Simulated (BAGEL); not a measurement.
**AlPH3F3 (SMILES [F][Al]([F])([F])<-[PH3]) at HF/3-21G (density fitting with qzvpp-jkfit)**

Aim: the vertical ionisation energy of AlPH3F3 at HF/3-21G (density fitting with qzvpp-jkfit), from 2 runs. 

The calculation is run with BAGEL 1.2.2.

6 further runs of the same task are left out: 5 that didn't finish, 1 set aside as unsound or not needed.

### Step 1. The structure to begin with

The species is AlPH3F3 (8 atoms), meant as a singlet with charge 0. SMILES: `[F][Al]([F])([F])<-[PH3]`. The shape comes from GFN2-xTB, which is rough for such elements, and wasn't checked as a minimum.

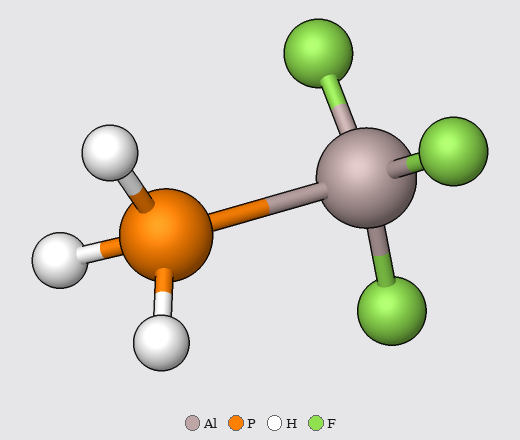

The structure, seen from a chosen angle (aluminium light grey, phosphorus orange, hydrogen white, fluorine green).

### Step 2. The energy at HF/3-21G (density fitting with qzvpp-jkfit)

job.json reads:

```json
{ "bagel" : [

{
  "title" : "molecule",
  "basis" : "3-21g",
  "df_basis" : "qzvpp-jkfit",
  "angstrom" : true,
  "geometry" : [
    { "atom" : "Al", "xyz" : [      -0.004300,       0.010400,      -1.382480 ] },
    { "atom" : "P", "xyz" : [       0.002280,      -0.002730,       1.066540 ] },
    { "atom" : "H", "xyz" : [       0.682730,       0.974790,       1.761480 ] },
    { "atom" : "H", "xyz" : [       0.521700,      -1.093330,       1.731310 ] },
    { "atom" : "H", "xyz" : [      -1.189270,       0.078540,       1.755690 ] },
    { "atom" : "F", "xyz" : [       1.622300,      -0.012930,      -1.648700 ] },
    { "atom" : "F", "xyz" : [      -0.796070,       1.432310,      -1.642990 ] },
    { "atom" : "F", "xyz" : [      -0.839370,      -1.387040,      -1.640850 ] }
  ]
},

{
  "title" : "hf"
},

{
  "title" : "print",
  "file" : "orbitals.molden",
  "orbitals" : true
}

]}
```

On the command line:

```console
BAGEL_NUM_THREADS=1 BAGEL job.json > job.out
```

What it wrote:

```text
* using 1 threads per process

  ===============================================================
  ===============================================================

  *** Geometry ***

  { "atom" : "Al", "xyz" : [     -0.008126,      0.019653,     -2.612509 ] },
  { "atom" : "P", "xyz" : [      0.004309,     -0.005159,      2.015469 ] },
  { "atom" : "H", "xyz" : [      1.290173,      1.842086,      3.328715 ] },
  { "atom" : "H", "xyz" : [      0.985870,     -2.066094,      3.271702 ] },
  { "atom" : "H", "xyz" : [     -2.247395,      0.148419,      3.317773 ] },
  { "atom" : "F", "xyz" : [      3.065703,     -0.024434,     -3.115591 ] },
  { "atom" : "F", "xyz" : [     -1.504354,      2.706674,     -3.104801 ] },
  { "atom" : "F", "xyz" : [     -1.586179,     -2.621126,     -3.100757 ] },

  Number of auxiliary basis functions:      541

  Since a DF basis is specified, we compute 2- and 3-index integrals:
    o Being stored without compression. Storage requirement is 0.015 GB

  Number of basis functions:       59
  Number of electrons      :       58

    * METHOD: MOLECULE                             0.18

  *** RHF ***

  === Nuclear Repulsion ===
   303.3837316480

      * DIIS with orbital gradients will be used.

  === RHF iteration (3-21g) ===
      0       -877.98889762          0.03083549           0.05
      1       -878.19609461          0.01721819           0.05
      2       -878.26610012          0.00100047           0.05
      3       -878.26682609          0.00013969           0.05
      4       -878.26684637          0.00003716           0.05
      5       -878.26684760          0.00000945           0.05
      6       -878.26684767          0.00000181           0.05
      7       -878.26684767          0.00000054           0.05
      8       -878.26684767          0.00000019           0.06
      9       -878.26684767          0.00000003           0.06
     10       -878.26684767          0.00000001           0.06
    * SCF iteration converged.

    * Permanent dipole moment:
           (   -0.004113,     0.012687,    -2.306254) a.u.

    * METHOD: HF                                   0.71

    * METHOD: PRINT                                0.01

  ===============================================================
```

Run time: 1.1 s. Hardware: 1 thread of Arm Neoverse V2, shared host; peak memory 0.1 GiB.

### Step 3. The doublet cation at the same level

job.json reads:

```json
{ "bagel": [

{
  "title": "molecule",
  "basis": "3-21g",
  "df_basis": "qzvpp-jkfit",
  "angstrom": "true",
  "geometry": [
    { "atom": "Al", "xyz": [   -0.004300,    0.010400,   -1.382480 ] },
    { "atom": "P", "xyz": [    0.002280,   -0.002730,    1.066540 ] },
    { "atom": "H", "xyz": [    0.682730,    0.974790,    1.761480 ] },
    { "atom": "H", "xyz": [    0.521700,   -1.093330,    1.731310 ] },
    { "atom": "H", "xyz": [   -1.189270,    0.078540,    1.755690 ] },
    { "atom": "F", "xyz": [    1.622300,   -0.012930,   -1.648700 ] },
    { "atom": "F", "xyz": [   -0.796070,    1.432310,   -1.642990 ] },
    { "atom": "F", "xyz": [   -0.839370,   -1.387040,   -1.640850 ] }
  ]
},
{
  "title": "uhf",
  "charge": 1,
  "nopen": 1
},
{
  "title": "print",
  "file": "orbitals.molden",
  "orbitals": "true"
}

]}
```

On the command line:

```console
BAGEL_NUM_THREADS=1 BAGEL job.json > job.out
```

What it wrote:

```text
* using 1 threads per process

  ===============================================================
  ===============================================================

  *** Geometry ***

  { "atom" : "Al", "xyz" : [     -0.008126,      0.019653,     -2.612509 ] },
  { "atom" : "P", "xyz" : [      0.004309,     -0.005159,      2.015469 ] },
  { "atom" : "H", "xyz" : [      1.290173,      1.842086,      3.328715 ] },
  { "atom" : "H", "xyz" : [      0.985870,     -2.066094,      3.271702 ] },
  { "atom" : "H", "xyz" : [     -2.247395,      0.148419,      3.317773 ] },
  { "atom" : "F", "xyz" : [      3.065703,     -0.024434,     -3.115591 ] },
  { "atom" : "F", "xyz" : [     -1.504354,      2.706674,     -3.104801 ] },
  { "atom" : "F", "xyz" : [     -1.586179,     -2.621126,     -3.100757 ] },

  Number of auxiliary basis functions:      541

  Since a DF basis is specified, we compute 2- and 3-index integrals:
    o Being stored without compression. Storage requirement is 0.015 GB

  Number of basis functions:       59
  Number of electrons      :       58

    * METHOD: MOLECULE                             0.19

  *** Open-shell HF ***

  === Nuclear Repulsion ===
   303.3837316480

      * DIIS with orbital gradients will be used.

  === UHF iteration (3-21g) ===
      0       -877.48288324          0.06193863           0.12
      1       -877.70140894          0.04031120           0.12
      2       -877.76777317          0.02441755           0.11
      3       -877.80353518          0.00080792           0.12
      4       -877.80396100          0.00029394           0.12
      5       -877.80404289          0.00009987           0.12
      6       -877.80406605          0.00004085           0.12
      7       -877.80407311          0.00002335           0.12
      8       -877.80407608          0.00001064           0.12
      9       -877.80407659          0.00000327           0.12
     10       -877.80407662          0.00000178           0.12
     11       -877.80407662          0.00000128           0.12
     12       -877.80407662          0.00000080           0.12
     13       -877.80407663          0.00000049           0.11
     14       -877.80407663          0.00000035           0.12
     15       -877.80407663          0.00000019           0.12
     16       -877.80407663          0.00000013           0.12
     17       -877.80407663          0.00000007           0.11
     18       -877.80407663          0.00000004           0.12
     19       -877.80407663          0.00000002           0.12
     20       -877.80407663          0.00000001           0.12
    * SCF iteration converged.

    * S^2 (UHF) is 0.7611

    * Permanent dipole moment:
           (   -0.009303,     0.026708,    -4.382749) a.u.

    * METHOD: UHF                                  2.58

    * METHOD: PRINT                                0.01

  ===============================================================
```

Run time: 2.9 s. Hardware: 1 thread of Arm Neoverse V2, shared host; peak memory 0.1 GiB.

### Step 4. Summary of results

Level: HF/3-21G (density fitting with qzvpp-jkfit).

| quantity | value |
| --- | --- |
| singlet AlPH3F3: total energy | -878.26685 Eh |
| singlet AlPH3F3: dipole moment | 5.86 D |
| singlet AlPH3F3: HOMO energy | -13.45 eV |
| singlet AlPH3F3: LUMO energy | 3.17 eV |
| singlet AlPH3F3: HOMO–LUMO gap | 16.63 eV |
| doublet cation: total energy | -877.80408 Eh |
| doublet cation: ⟨S²⟩ | 0.761 |
| vertical ionisation energy (to the doublet cation) | 12.593 eV |

**Reading.** The vertical ionisation energy comes to 12.59 eV (1215 kJ/mol). −ε(HOMO) before ionisation, 13.45 eV, is 0.86 eV above this ionisation energy.
